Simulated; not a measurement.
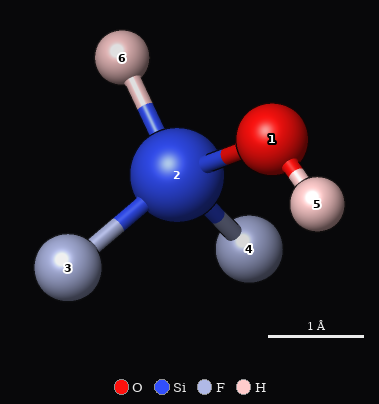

**Figure 1.** The starting structure (ball-and-stick view, seen at a tilt; atoms are numbered from 1 in the order of the input). Bond lengths as drawn: F–Si 1.58 Å, H–O 0.96 Å, H–Si 1.46 Å and O–Si 1.61 Å.

# Geometry relaxation of SiH2OF2

- system: SiH2OF2, SMILES O[SiH](F)F
- method: MP2/6-31G*, RHF

The geometry comes from this level: PBE0-D4/def2-TZVP. Figures and captions count atoms from 1; the log counts them from 0 in places.

The input
```yaml
crystal:
  periodic: [false, false, false]
  atoms:
    - {symbol: O, position_ang: [0.027700, 1.137900, -0.556400]}
    - {symbol: Si, position_ang: [0.121400, -0.236200, 0.285200]}
    - {symbol: F, position_ang: [0.731800, -1.405100, -0.592400]}
    - {symbol: F, position_ang: [-1.315500, -0.739700, 0.722100]}
    - {symbol: H, position_ang: [-0.477400, 1.183000, -1.369500]}
    - {symbol: H, position_ang: [0.954100, -0.003800, 1.464900]}
basis:
  gaussian: {orbitals: "6-31G*"}
total_charge: 0
correlation: {method: mp2}
relax: {f_tol: 0.002}
output: {orbitals: {seedname: orbitals}}
```

Command:
```bash
dft run in.yaml --threads 1 --pin off --max-ram 3480MiB --events-out events.jsonl --progress --plain --runs-dir runs
```

Output
```
The last accepted step is kept in runs//last_step.txt (removed where the run ends without a failure and the disk answers)
Functional definition: HF
  name "HF"
  exchange = exact_x
  correlation = 0
these checks for a lower state are left out or cut short: cluster_reference
647 factors; integrals over basis functions are off by at most 3.5e-4 eV
mean field evaluation 1: about -15344.2788 eV, gradient 4.2e1 eV
mean field evaluation 2: about -15344.3255 eV, gradient 4.2e1 eV
mean field evaluation 4: about -15347.3123 eV, gradient 2.0e0 eV
mean field evaluation 8: about -15347.3285 eV, gradient 1.3e-1 eV
mean field -15347.32858903 eV, -564.0039228537 hartree, gradient 4.0e-6 eV, S^2 0.000000; 0 other end points of the search recorded, 0 dependent functions left out
8 core orbitals not correlated: weight in the atoms' cores, before any rotation towards them, 1.000 or more for the frozen orbitals, at most 0.000 for the correlated occupied ones
reference -15347.32858903 eV, -564.0039228537 hartree; 13, 13 occupied and 47, 47 virtual orbitals, 647 factors
second order -16.40758111 eV of doubles, -0.00000000 eV of singles
the calculation of the forces begins
relax step   1: F+E_penalty+E_count = -15363.73617014 eV  Δ(F+E_penalty+E_count) = +0.000e0 eV  max|allowed force component| = 7.694e-1 eV/Å  Δτ_max = 0.0000 Å  (41 SCF iters, accepted)
these checks for a lower state are left out or cut short: starts, cluster_reference, orbital_swaps, neighbouring_geometries, increment
647 factors; integrals over basis functions are off by at most 3.6e-4 eV
mean field evaluation 16: about -15347.2413 eV, gradient 2.4e-3 eV
mean field -15347.31150490 eV, -564.0032950236 hartree, gradient 4.0e-6 eV, S^2 0.000000; 0 other end points of the search recorded, 0 dependent functions left out
8 core orbitals not correlated: weight in the atoms' cores, before any rotation towards them, 1.000 or more for the frozen orbitals, at most 0.000 for the correlated occupied ones
reference -15347.31150490 eV, -564.0032950236 hartree; 13, 13 occupied and 47, 47 virtual orbitals, 647 factors
second order -16.44639842 eV of doubles, -0.00000000 eV of singles
the calculation of the forces begins
relax step   2: F+E_penalty+E_count = -15363.75790331 eV  Δ(F+E_penalty+E_count) = -2.173e-2 eV  max|allowed force component| = 4.380e-1 eV/Å  Δτ_max = 0.0113 Å  (41 SCF iters, accepted)
these checks for a lower state are left out or cut short: starts, cluster_reference, orbital_swaps, neighbouring_geometries, increment
647 factors; integrals over basis functions are off by at most 3.6e-4 eV
mean field -15347.28329611 eV, -564.0022583699 hartree, gradient 4.2e-6 eV, S^2 0.000000; 0 other end points of the search recorded, 0 dependent functions left out
8 core orbitals not correlated: weight in the atoms' cores, before any rotation towards them, 1.000 or more for the frozen orbitals, at most 0.000 for the correlated occupied ones
reference -15347.28329611 eV, -564.0022583699 hartree; 13, 13 occupied and 47, 47 virtual orbitals, 647 factors
second order -16.48281354 eV of doubles, -0.00000000 eV of singles
the calculation of the forces begins
mean field evaluation 32: about -15347.2833 eV, gradient 4.2e-6 eV
relax step   3: F+E_penalty+E_count = -15363.76610965 eV  Δ(F+E_penalty+E_count) = -8.206e-3 eV  max|allowed force component| = 7.426e-2 eV/Å  Δτ_max = 0.0114 Å  (41 SCF iters, accepted)
these checks for a lower state are left out or cut short: starts, cluster_reference, orbital_swaps, neighbouring_geometries, increment
647 factors; integrals over basis functions are off by at most 3.6e-4 eV
mean field -15347.28149446 eV, -564.0021921604 hartree, gradient 4.9e-6 eV, S^2 0.000000; 0 other end points of the search recorded, 0 dependent functions left out
8 core orbitals not correlated: weight in the atoms' cores, before any rotation towards them, 1.000 or more for the frozen orbitals, at most 0.000 for the correlated occupied ones
reference -15347.28149446 eV, -564.0021921604 hartree; 13, 13 occupied and 47, 47 virtual orbitals, 647 factors
second order -16.48528988 eV of doubles, -0.00000000 eV of singles
the calculation of the forces begins
relax step   4: F+E_penalty+E_count = -15363.76678434 eV  Δ(F+E_penalty+E_count) = -6.747e-4 eV  max|allowed force component| = 2.315e-2 eV/Å  Δτ_max = 0.0182 Å  (33 SCF iters, accepted)
these checks for a lower state are left out or cut short: starts, cluster_reference, orbital_swaps, neighbouring_geometries, increment
647 factors; integrals over basis functions are off by at most 3.6e-4 eV
mean field -15347.28035709 eV, -564.0021503628 hartree, gradient 1.3e-6 eV, S^2 0.000000; 0 other end points of the search recorded, 0 dependent functions left out
8 core orbitals not correlated: weight in the atoms' cores, before any rotation towards them, 1.000 or more for the frozen orbitals, at most 0.000 for the correlated occupied ones
reference -15347.28035709 eV, -564.0021503628 hartree; 13, 13 occupied and 47, 47 virtual orbitals, 647 factors
second order -16.48649260 eV of doubles, -0.00000000 eV of singles
the calculation of the forces begins
relax step   5: F+E_penalty+E_count = -15363.76684969 eV  Δ(F+E_penalty+E_count) = -6.535e-5 eV  max|allowed force component| = 1.068e-2 eV/Å  Δτ_max = 0.0053 Å  (31 SCF iters, accepted)
these checks for a lower state are left out or cut short: starts, cluster_reference, orbital_swaps, neighbouring_geometries, increment
647 factors; integrals over basis functions are off by at most 3.6e-4 eV
mean field -15347.28038682 eV, -564.0021514552 hartree, gradient 1.3e-6 eV, S^2 0.000000; 0 other end points of the search recorded, 0 dependent functions left out
8 core orbitals not correlated: weight in the atoms' cores, before any rotation towards them, 1.000 or more for the frozen orbitals, at most 0.000 for the correlated occupied ones
reference -15347.28038682 eV, -564.0021514552 hartree; 13, 13 occupied and 47, 47 virtual orbitals, 647 factors
second order -16.48648694 eV of doubles, -0.00000000 eV of singles
the calculation of the forces begins
relax step   6: F+E_penalty+E_count = -15363.76687375 eV  Δ(F+E_penalty+E_count) = -2.406e-5 eV  max|allowed force component| = 7.209e-4 eV/Å  Δτ_max = 0.0022 Å  (31 SCF iters, accepted)
these checks for a lower state are left out or cut short: cluster_reference
647 factors; integrals over basis functions are off by at most 3.6e-4 eV
mean field evaluation 64: about -15347.2774 eV, gradient 4.1e-1 eV
```

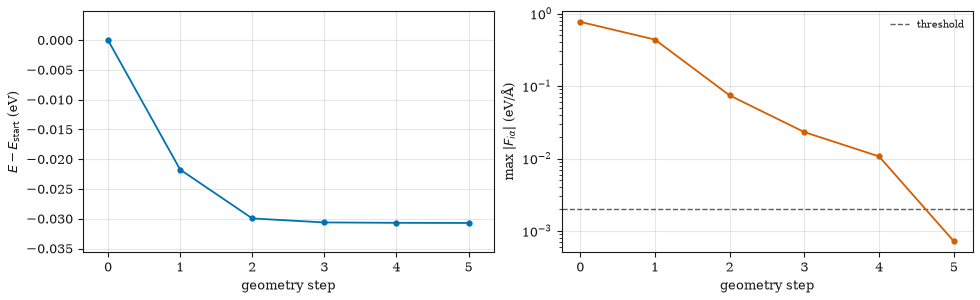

**Figure 2.** Progress of the relaxation, step by step (the first geometry is step 0 here and step 1 in the log).

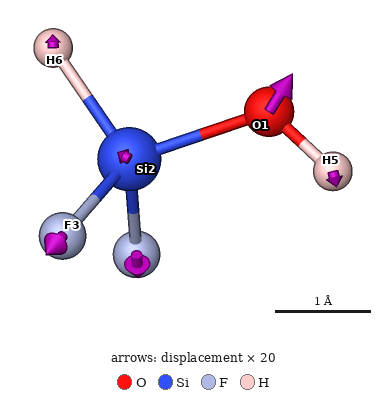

**Figure 3.** The starting structure with the displacements as pink arrows, magnified 20 times (ball-and-stick view, seen at a tilt). The two geometries are laid on each other by the best rigid fit. The largest move after the best rigid fit is that of O1, 0.024 Å. Largest moves by element: O 0.024 Å, F 0.019 Å, H 0.009 Å, Si 0.008 Å. Among the contacts that change: O1–Si2 1.614 → 1.638 Å, Si2–F3 1.584 → 1.604 Å, O1–H5 0.958 → 0.970 Å. Among the angles that change: Si2–O1–H5 120.9° → 118.8°. Over 5 geometry steps the energy falls by 0.031 eV. The largest force component goes from 0.77 to 0.00072 eV/Å. (Atoms are counted from 1 in the order of the input.)

```
mean field -15347.28038682 eV, -564.0021514552 hartree, gradient 1.3e-6 eV, S^2 0.000000; 1 other end points of the search recorded, 0 dependent functions left out
8 core orbitals not correlated: weight in the atoms' cores, before any rotation towards them, 1.000 or more for the frozen orbitals, at most 0.000 for the correlated occupied ones
reference -15347.28038682 eV, -564.0021514552 hartree; 13, 13 occupied and 47, 47 virtual orbitals, 647 factors
second order -16.48648694 eV of doubles, -0.00000000 eV of singles
the calculation of the forces begins
Total energy: -15363.76687375 eV, -564.6080186752 hartree
Atom 0 at     0.035889     1.160686    -0.555821 Å, force     0.000345     0.000339     0.000063 eV/Å
Atom 1 at     0.125026    -0.238250     0.291786 Å, force     0.000155     0.000298     0.000154 eV/Å
Atom 2 at     0.739048    -1.419826    -0.602933 Å, force    -0.000721    -0.000122     0.000466 eV/Å
Atom 3 at    -1.333119    -0.746190     0.727056 Å, force     0.000548    -0.000550    -0.000440 eV/Å
Atom 4 at    -0.482844     1.178696    -1.374913 Å, force    -0.000046    -0.000138     0.000265 eV/Å
Atom 5 at     0.958100     0.000984     1.468725 Å, force    -0.000281     0.000172    -0.000509 eV/Å
Dipole moment:    -0.048288     0.163237    -0.158579 e Å
Checks for a lower state left out: cluster_reference
```

Trajectory as extended XYZ (Å, eV, eV/Å), 6 frames, from step=1 to step=6
```
6
Properties=species:S:1:pos:R:3:forces:R:3 step=1 energy=-15363.73617
O     0.0277    1.1379   -0.5564    0.2703   0.7450   0.0445
Si    0.1214   -0.2362    0.2852    0.4522   0.0820   0.6644
F     0.7318   -1.4051   -0.5924    0.3338  -0.6213  -0.4697
F    -1.3155   -0.7397    0.7221   -0.7694  -0.2632   0.2385
H    -0.4774    1.1830   -1.3695   -0.2917   0.0148  -0.4634
H     0.9541   -0.0038    1.4649    0.0050   0.0426  -0.0143
6
Properties=species:S:1:pos:R:3:forces:R:3 step=2 energy=-15363.75790
O     0.0302    1.1448   -0.5561    0.0749   0.4380  -0.1055
Si    0.1220   -0.2399    0.2881    0.2423   0.0576   0.3491
F     0.7365   -1.4150   -0.5950    0.1696  -0.3325  -0.2489
F    -1.3235   -0.7454    0.7276   -0.4068  -0.1454   0.1211
H    -0.4789    1.1913   -1.3760   -0.0772  -0.0335  -0.1032
H     0.9558    0.0003    1.4654   -0.0028   0.0159  -0.0125
6
Properties=species:S:1:pos:R:3:forces:R:3 step=3 energy=-15363.76611
O     0.0324    1.1541   -0.5575    0.0358   0.0743   0.0177
Si    0.1232   -0.2419    0.2910    0.0038  -0.0019   0.0069
F     0.7410   -1.4247   -0.5989   -0.0056  -0.0097  -0.0072
F    -1.3324   -0.7508    0.7322   -0.0086  -0.0089  -0.0054
H    -0.4795    1.1953   -1.3788   -0.0228  -0.0502  -0.0098
H     0.9574    0.0042    1.4659   -0.0026  -0.0035  -0.0022
6
Properties=species:S:1:pos:R:3:forces:R:3 step=4 energy=-15363.76678
O     0.0364    1.1596   -0.5543   -0.0016   0.0177  -0.0119
Si    0.1244   -0.2397    0.2916    0.0153   0.0231   0.0121
F     0.7394   -1.4197   -0.6039   -0.0026  -0.0158  -0.0006
F    -1.3340   -0.7457    0.7269   -0.0066  -0.0147   0.0019
H    -0.4819    1.1781   -1.3733   -0.0071   0.0047  -0.0132
H     0.9578    0.0036    1.4670    0.0026  -0.0151   0.0117
6
Properties=species:S:1:pos:R:3:forces:R:3 step=5 energy=-15363.76685
O     0.0356    1.1614   -0.5566    0.0018  -0.0107   0.0079
Si    0.1254   -0.2374    0.2919   -0.0032   0.0015  -0.0057
F     0.7390   -1.4192   -0.6026    0.0030  -0.0015  -0.0044
F    -1.3326   -0.7457    0.7270   -0.0053   0.0012   0.0008
H    -0.4835    1.1780   -1.3756    0.0033  -0.0001   0.0054
H     0.9581   -0.0009    1.4697    0.0005   0.0096  -0.0041
6
Properties=species:S:1:pos:R:3:forces:R:3 step=6 energy=-15363.76687
O     0.0359    1.1607   -0.5558    0.0003   0.0003   0.0001
Si    0.1250   -0.2382    0.2918    0.0002   0.0003   0.0002
F     0.7390   -1.4198   -0.6029   -0.0007  -0.0001   0.0005
F    -1.3331   -0.7462    0.7271    0.0005  -0.0006  -0.0004
H    -0.4828    1.1787   -1.3749    0.0000  -0.0001   0.0003
H     0.9581    0.0010    1.4687   -0.0003   0.0002  -0.0005
```

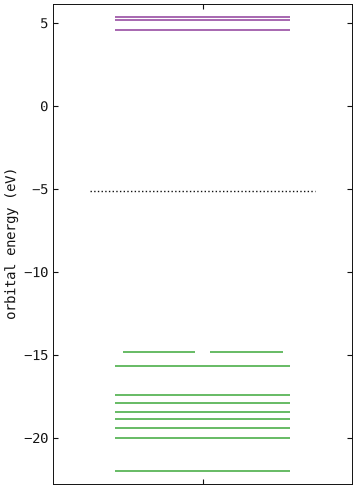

**Figure 4.** Orbital energies near the frontier (SCF reference); the dotted line parts filled from empty levels, and levels within 0.02 eV of each other stand side by side. Highest filled −14.81 eV, lowest empty 4.55 eV, 19.36 eV apart.

Summary

| quantity | value |
| --- | --- |
| outcome | converged |
| total energy | −564.608019 hartree |
| SCF energy | −564.002151 hartree |
| MP2 energy | −564.608019 hartree |
| correlation energy | −0.605867 hartree |
| basis functions | 68 |
| largest force | 0.001 eV/Å |
| SCF solution under orbital rotations | stable |
| HOMO of the SCF reference | −14.81 eV |
| LUMO of the SCF reference | 4.55 eV |
| hardware | 1 thread of Arm Neoverse V1, 24 GiB of memory available, shared host |
| wall time | 12 s |
| peak memory | 0.11 GiB |
